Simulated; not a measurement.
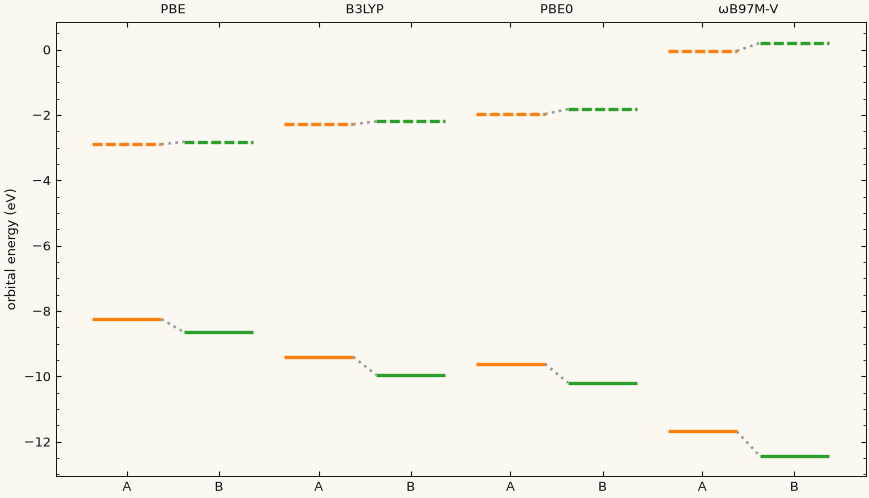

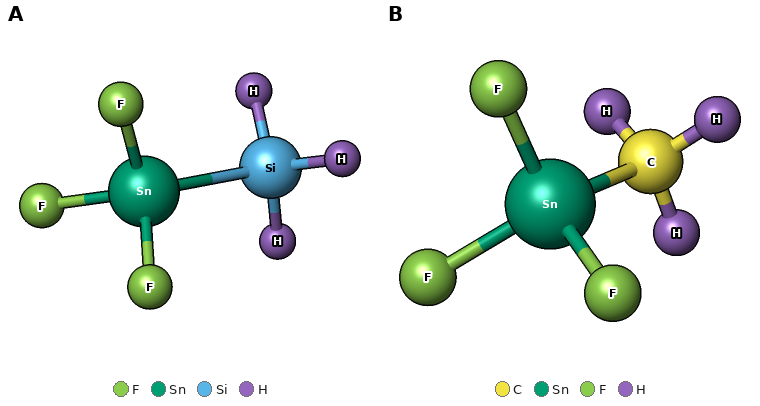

One change: A, SnSiH₃F₃ (SMILES [F][Sn]([F])([F])[SiH3]), becomes B, CH₃F₃Sn (SMILES [CH3][Sn]([F])([F])[F]). SiH₃ on Sn is replaced by CH₃. HOMO (solid) and LUMO (dashed) computed in def2-TZVPP at PBE0-D4/def2-TZVP geometries, both minima by their frequencies, gas phase. Empty levels above zero depend strongly on the basis.

Question: What does the change do to HOMO and LUMO?

Answer: PBE: the HOMO falls by 0.40 eV, the LUMO rises by 0.08 eV, and the separation goes from 5.35 to 5.83 eV. B3LYP: the HOMO falls by 0.56 eV, the LUMO rises by 0.09 eV, and the separation goes from 7.12 to 7.76 eV. PBE0: the HOMO falls by 0.58 eV, the LUMO rises by 0.15 eV, and the separation goes from 7.64 to 8.38 eV. ωB97M-V: the HOMO falls by 0.75 eV, the LUMO rises by 0.24 eV, and the separation goes from 11.65 to 12.64 eV.

Question: Do the functionals agree on the effect?

Answer: They agree on the direction for both levels; the HOMO shift lies between −0.75 and −0.40 eV and the LUMO shift between 0.08 and 0.24 eV, while the separations themselves differ by up to 6.8 eV between functionals.

Note: core potentials past krypton; spin-orbit coupling is left out, and with Sn it can shift these values.
